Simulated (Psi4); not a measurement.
**Run report: SnH3O2, energy and gradient calculation**

SnH3O2, multiplicity 2, SMILES [OH][SnH][OH], computed with HF/def2-TZVP, UHF, core potentials def2 (Psi4 1.11).

The geometry comes from this level: PBE0-D4/def2-TZVP.

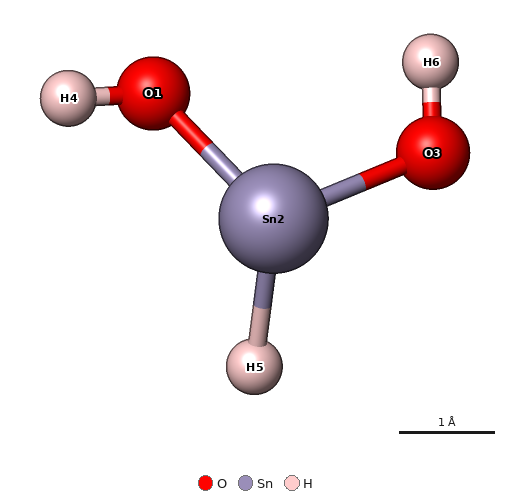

*The input geometry (ball-and-stick view, seen on its broad side; atoms are numbered from 1 in the order of the input). Sticks mark near contacts.*

The input (input.json)
```
{
  "schema_name": "qcschema_input",
  "schema_version": 1,
  "molecule": {
    "schema_name": "qcschema_molecule",
    "schema_version": 2,
    "symbols": ["O", "Sn", "O", "H", "H", "H"],
    "geometry": [-2.35894512, -1.29389548, -0.44106208, 0.78801579, 0.57164215, -1.20866883, 2.67188377, -0.07237651, 1.92128455, -3.49977278, -1.48041145, -1.83983735, 0.24301878, 3.8287741, -1.17975602, 2.23497909, -1.67429735, 2.66092336],
    "molecular_charge": 0,
    "molecular_multiplicity": 2,
    "fix_symmetry": "c1"
  },
  "driver": "gradient",
  "model": {
    "method": "hf",
    "basis": "def2-TZVP"
  },
  "keywords": {
    "reference": "uhf",
    "scf_type": "df"
  }
}
```

Run on 1 thread of Intel Xeon @ 2.50GHz (Skylake/Cascade Lake), 16 GiB of memory available, shared host.

Run as:
```bash
psi4 --qcschema input.json -n 1 --memory 1600MB
```

Output
```
Psi4 1.11 release

gradient() will perform analytic gradient computation.

   => Loading Basis Set <=

    Name: DEF2-TZVP
    Role: ORBITAL
    Keyword: BASIS

    !!!  WARNING: ECP capability is in beta. Please check occupations closely.  !!!

         ---------------------------------------------------------
                                   SCF
                              UHF Reference
                        1 Threads,   1525 MiB Core
         ---------------------------------------------------------

  ==> Geometry <==

    Molecular point group: c1
    Full point group: C1

    Geometry (in Bohr), charge = 0, multiplicity = 2:

       Center              X                  Y                   Z               Mass
    ------------   -----------------  -----------------  -----------------  -----------------
         O           -2.994520520814    -1.599656275795     0.343930342735    15.994914619570
         SN           0.152440389186     0.265881354205    -0.423676407265   119.902201630000
         O            2.036308369186    -0.378137305795     2.706276972735    15.994914619570
         H           -4.135348180814    -1.786172245795    -1.054844927265     1.007825032230
         H           -0.392556620814     3.523013304205    -0.394763597265     1.007825032230
         H            1.599403689186    -1.980058145795     3.445915782735     1.007825032230

  Running in c1 symmetry.

  Rotational constants: A =      0.34900  B =      0.20477  C =      0.13411 [cm^-1]
  Rotational constants: A =  10462.70943  B =   6138.82233  C =   4020.52490 [MHz]
  Nuclear repulsion =  136.297544404421785

  Charge       = 0
  Multiplicity = 2
  Electrons    = 41
  Nalpha       = 21
  Nbeta        = 20

  ==> Algorithm <==

  SCF Algorithm Type is DF.
  DIIS enabled.
  MOM disabled.
  Fractional occupation disabled.
  Guess Type is SAD.
  Energy threshold   = 1.00e-08
  Density threshold  = 1.00e-08
  Integral threshold = 1.00e-12

  ==> Primary Basis <==

  Basis Set: DEF2-TZVP
    Blend: DEF2-TZVP
    Number of shells: 50
    Number of basis functions: 130
    Number of Cartesian functions: 149
    Spherical Harmonics?: true
    Max angular momentum: 3

  Core potential: DEF2-TZVP
    Number of shells: 4
    Number of ECP primitives: 18
    Number of ECP core electrons: 28
    Max angular momentum: 3

   => Loading Basis Set <=

    Name: (DEF2-TZVP AUX)
    Role: JKFIT
    Keyword: DF_BASIS_SCF

  ==> Integral Setup <==

  DFHelper Memory: AOs need 0.058 GiB; user supplied 1.118 GiB.
  SCF_SUBTYPE=INCORE selected. In-core MEM_DF algorithm will be used.
  Using in-core AOs.

  ==> MemDFJK: Density-Fitted J/K Matrices <==

    J tasked:                   Yes
    K tasked:                   Yes
    wK tasked:                   No
    Memory [MiB]:              1144
    Algorithm:                 Core
    Schwarz Cutoff:           1E-12
    Mask sparsity (%):       1.8343
    Fitting Condition:        1E-10

   => Auxiliary Basis Set <=

  Basis Set: (DEF2-TZVP AUX)
    Blend: DEF2-UNIVERSAL-JKFIT
    Number of shells: 114
    Number of basis functions: 426
    Number of Cartesian functions: 555
    Spherical Harmonics?: true
    Max angular momentum: 5

  Minimum eigenvalue in the overlap matrix is 3.2823238318E-03.
  Reciprocal condition number of the overlap matrix is 6.2153047975E-04.
    Using symmetric orthogonalization.

  ==> Pre-Iterations <==

  SCF Guess: Superposition of Atomic Densities via on-the-fly atomic UHF (no occupation information).

 WARNING: Atomic UHF is not converging! Try casting from a smaller basis or call Rob at CCMST.
   -------------------------
    Irrep   Nso     Nmo
   -------------------------
     A        130     130
   -------------------------
    Total     130     130
   -------------------------

  ==> Iterations <==

                           Total Energy        Delta E     RMS |[F,P]|

   @DF-UHF iter SAD:  -362.48121568312450   -3.62481e+02   0.00000e+00
   @DF-UHF iter   1:  -364.62520670196608   -2.14399e+00   6.35184e-03 DIIS/ADIIS
   @DF-UHF iter   2:  -364.76320914498194   -1.38002e-01   4.79025e-03 DIIS/ADIIS
   @DF-UHF iter   3:  -364.89170894286497   -1.28500e-01   4.42248e-04 DIIS/ADIIS
   @DF-UHF iter   4:  -364.89398145335514   -2.27251e-03   1.77885e-04 DIIS/ADIIS
   @DF-UHF iter   5:  -364.89459228026760   -6.10827e-04   5.32355e-05 DIIS
   @DF-UHF iter   6:  -364.89469047899888   -9.81987e-05   2.17836e-05 DIIS
   @DF-UHF iter   7:  -364.89470631626835   -1.58373e-05   1.15459e-05 DIIS
   @DF-UHF iter   8:  -364.89470992498428   -3.60872e-06   6.34874e-06 DIIS
   @DF-UHF iter   9:  -364.89471140215403   -1.47717e-06   3.08947e-06 DIIS
   @DF-UHF iter  10:  -364.89471185893632   -4.56782e-07   1.33052e-06 DIIS
   @DF-UHF iter  11:  -364.89471193723659   -7.83003e-08   6.11547e-07 DIIS
   @DF-UHF iter  12:  -364.89471195438728   -1.71507e-08   2.19899e-07 DIIS
   @DF-UHF iter  13:  -364.89471195673246   -2.34519e-09   9.33543e-08 DIIS
   @DF-UHF iter  14:  -364.89471195703248   -3.00020e-10   5.62372e-08 DIIS
   @DF-UHF iter  15:  -364.89471195715527   -1.22782e-10   2.74986e-08 DIIS
   @DF-UHF iter  16:  -364.89471195720307   -4.78053e-11   1.12480e-08 DIIS
   @DF-UHF iter  17:  -364.89471195721137   -8.29914e-12   4.88105e-09 DIIS
  Energy and wave function converged.

  ==> Post-Iterations <==

   @Spin Contamination Metric:   1.402944988E-02
   @S^2 Expected:                7.500000000E-01
   @S^2 Observed:                7.640294499E-01
   @S   Expected:                5.000000000E-01
   @S   Observed:                5.000000000E-01

    Orbital Energies [Eh]
    ---------------------

    Alpha Occupied:

       1A    -20.546188     2A    -20.539642     3A     -5.884307
       4A     -4.077099     5A     -4.071797     6A     -4.070328
       7A     -1.378351     8A     -1.362615     9A     -1.342194
      10A     -1.339053    11A     -1.337022    12A     -1.287358
      13A     -1.257946    14A     -0.704659    15A     -0.645068
      16A     -0.585293    17A     -0.526959    18A     -0.510418
      19A     -0.491482    20A     -0.481376    21A     -0.345296

    Alpha Virtual:

      22A      0.066227    23A      0.086531    24A      0.128258
      25A      0.162968    26A      0.181103    27A      0.202705
      28A      0.238800    29A      0.261054    30A      0.315721
      31A      0.320501    32A      0.354986    33A      0.378759
      34A      0.424037    35A      0.437343    36A      0.512341
      37A      0.591330    38A      0.619958    39A      0.678879
      40A      0.696823    41A      0.708662    42A      0.726254
      43A      0.792657    44A      0.808387    45A      0.860239
      46A      0.871459    47A      0.883268    48A      0.896826
      49A      0.934143    50A      0.962269    51A      0.984189
      52A      0.996662    53A      1.043269    54A      1.118499
      55A      1.141923    56A      1.193775    57A      1.307905
      58A      1.321168    59A      1.343642    60A      1.404288
      61A      1.449666    62A      1.554894    63A      1.576887
      64A      1.746132    65A      1.787558    66A      1.899208
      67A      1.921320    68A      1.927998    69A      1.963909
      70A      2.020507    71A      2.092389    72A      2.120436
      73A      2.283066    74A      2.367994    75A      2.396996
      76A      2.420112    77A      2.472655    78A      2.522017
      79A      2.550465    80A      2.627327    81A      2.655062
      82A      2.668836    83A      2.685836    84A      2.697735
      85A      2.729072    86A      2.747894    87A      2.782201
      88A      2.986624    89A      3.028373    90A      3.061266
      91A      3.084385    92A      3.105202    93A      3.216130
      94A      3.272964    95A      3.460026    96A      3.670462
      97A      4.008076    98A      4.176084    99A      4.188423
     100A      5.579106   101A      5.590825   102A      5.603820
     103A      5.610126   104A      5.637002   105A      5.644337
     106A      5.661186   107A      5.678915   108A      5.871959
     109A      5.876862   110A      5.906036   111A      5.916487
     112A      6.688849   113A      6.701486   114A      6.859935
     115A      6.891780   116A      6.957100   117A      6.961127
     118A      6.979033   119A      7.012766   120A      7.254059
     121A      7.265141   122A      7.474760   123A      7.514668
     124A     36.976029   125A     37.452531   126A     37.580034
     127A     37.598288   128A     44.948687   129A     45.007577
     130A    114.089034

    Beta Occupied:

       1A    -20.541253     2A    -20.535479     3A     -5.879648
       4A     -4.071782     5A     -4.071125     6A     -4.067823
       7A     -1.373066     8A     -1.356477     9A     -1.336227
      10A     -1.335501    11A     -1.334697    12A     -1.275399
      13A     -1.247824    14A     -0.685632    15A     -0.639975
      16A     -0.556931    17A     -0.501517    18A     -0.484568
      19A     -0.469353    20A     -0.450840

    Beta Virtual:

      21A      0.001826    22A      0.080801    23A      0.098051
      24A      0.147585    25A      0.169861    26A      0.204139
      27A      0.215133    28A      0.255453    29A      0.273634
      30A      0.339715    31A      0.345211    32A      0.379729
      33A      0.387709    34A      0.432220    35A      0.454886
      36A      0.530523    37A      0.594253    38A      0.625839
      39A      0.685435    40A      0.701322    41A      0.715244
      42A      0.730507    43A      0.797448    44A      0.815000
      45A      0.876465    46A      0.888803    47A      0.898107
      48A      0.905257    49A      0.949487    50A      0.976913
      51A      0.991956    52A      1.006160    53A      1.049658
      54A      1.133248    55A      1.159060    56A      1.211976
      57A      1.323638    58A      1.342424    59A      1.351065
      60A      1.423709    61A      1.459997    62A      1.556220
      63A      1.579488    64A      1.749415    65A      1.790554
      66A      1.905784    67A      1.933736    68A      1.943123
      69A      1.978871    70A      2.029870    71A      2.098615
      72A      2.126748    73A      2.287185    74A      2.374500
      75A      2.398334    76A      2.429061    77A      2.479753
      78A      2.524972    79A      2.556056    80A      2.632182
      81A      2.659981    82A      2.673194    83A      2.688992
      84A      2.702344    85A      2.732701    86A      2.752156
      87A      2.786761    88A      3.000224    89A      3.031210
      90A      3.066618    91A      3.092002    92A      3.114035
      93A      3.223472    94A      3.277501    95A      3.466580
      96A      3.677570    97A      4.018215    98A      4.178580
      99A      4.190347   100A      5.582826   101A      5.594346
     102A      5.607700   103A      5.613593   104A      5.641880
     105A      5.649130   106A      5.666279   107A      5.683636
     108A      5.873985   109A      5.879284   110A      5.909259
     111A      5.919649   112A      6.692139   113A      6.705768
     114A      6.867277   115A      6.898421   116A      6.966347
     117A      6.968367   118A      6.986077   119A      7.019956
     120A      7.261393   121A      7.272101   122A      7.477627
     123A      7.517359   124A     36.976862   125A     37.456474
     126A     37.581250   127A     37.599048   128A     44.951284
     129A     45.010013   130A    114.089195

    Final Occupation by Irrep:
              A
    DOCC [    20 ]
    SOCC [     1 ]
    NA   [    21 ]
    NB   [    20 ]

  @DF-UHF Final Energy:  -364.89471195721137

   => Energetics <=

    Nuclear Repulsion Energy =            136.2975444044217852
    One-Electron Energy =                -857.3849463027945603
    Two-Electron Energy =                 356.1926899411613476
    Total Energy =                       -364.8947119572113706

  UHF NO Occupations:
  HONO-2 :   19  A 1.9986959
  HONO-1 :   20  A 1.9954031
  HONO-0 :   21  A 1.0000000
  LUNO+0 :   22  A 0.0045969
  LUNO+1 :   23  A 0.0013041
  LUNO+2 :   24  A 0.0008292
  LUNO+3 :   25  A 0.0001025

Computation Completed

Properties will be evaluated at   0.000000,   0.000000,   0.000000 [a0]

Properties computed using the SCF density matrix

 Multipole Moments:

 ------------------------------------------------------------------------------------
     Multipole            Electronic (a.u.)      Nuclear  (a.u.)        Total (a.u.)
 ------------------------------------------------------------------------------------

 L = 1.  Multiply by 2.5417464519 to convert [e a0] to [Debye]
 Dipole X            :          7.0587973           -7.2405098           -0.1817125
 Dipole Y            :         10.0793084          -10.2161759           -0.1368675
 Dipole Z            :        -18.2518664           17.0770848           -1.1747816
 Magnitude           :                                                    1.1966052

 ------------------------------------------------------------------------------------

	total time  =          4 seconds =       0.07 minutes

         ------------------------------------------------------------
                                   SCF GRAD
         ------------------------------------------------------------

  ==> Geometry <==

    Molecular point group: c1
    Full point group: C1

    Geometry (in Bohr), charge = 0, multiplicity = 2:

       Center              X                  Y                   Z               Mass
    ------------   -----------------  -----------------  -----------------  -----------------
         O           -2.994520520814    -1.599656275795     0.343930342735    15.994914619570
         SN           0.152440389186     0.265881354205    -0.423676407265   119.902201630000
         O            2.036308369186    -0.378137305795     2.706276972735    15.994914619570
         H           -4.135348180814    -1.786172245795    -1.054844927265     1.007825032230
         H           -0.392556620814     3.523013304205    -0.394763597265     1.007825032230
         H            1.599403689186    -1.980058145795     3.445915782735     1.007825032230

  Nuclear repulsion =  136.297544404421785

  ==> Basis Set <==

  Basis Set: DEF2-TZVP
    Blend: DEF2-TZVP
    Number of shells: 50
    Number of basis functions: 130
    Number of Cartesian functions: 149
    Spherical Harmonics?: true
    Max angular momentum: 3

  Core potential: DEF2-TZVP
    Number of shells: 4
    Number of ECP primitives: 18
    Number of ECP core electrons: 28
    Max angular momentum: 3

  ==> DFJKGrad: Density-Fitted SCF Gradients <==

    Gradient:                    1
    J tasked:                  Yes
    K tasked:                  Yes
    wK tasked:                  No
    Integrals threads:           1
    Memory [MiB]:             1144
    Schwarz Cutoff:          1E-12
    Fitting Condition:       1E-10

   => Auxiliary Basis Set <=

  Basis Set: (DEF2-TZVP AUX)
    Blend: DEF2-UNIVERSAL-JKFIT
    Number of shells: 114
    Number of basis functions: 426
    Number of Cartesian functions: 555
    Spherical Harmonics?: true
    Max angular momentum: 5

  -Total Gradient:
     Atom            X                  Y                   Z
    ------   -----------------  -----------------  -----------------
       1        0.002428944272    -0.004509602369     0.021853899532
       2        0.004415347614    -0.000662360970    -0.015456708592
       3        0.011102684476     0.019298875864     0.003261296495
       4       -0.010978783162    -0.000594601957    -0.017255610098
       5       -0.000583241951     0.005135069306     0.001772543722
       6       -0.006384951250    -0.018667379873     0.005824578941

	total time  =          3 seconds =       0.05 minutes

    Psi4 run time: 0:00:07.01
```

Summary

| quantity | value |
| --- | --- |
| outcome | converged |
| total energy | −364.894712 hartree |
| basis functions | 130 |
| largest force | 1.157 eV/Å |
| ⟨S²⟩ | 0.764 |
| dipole moment | 3.04 D |
| wall time | 8.7 s |
| peak memory | 0.3 GiB |
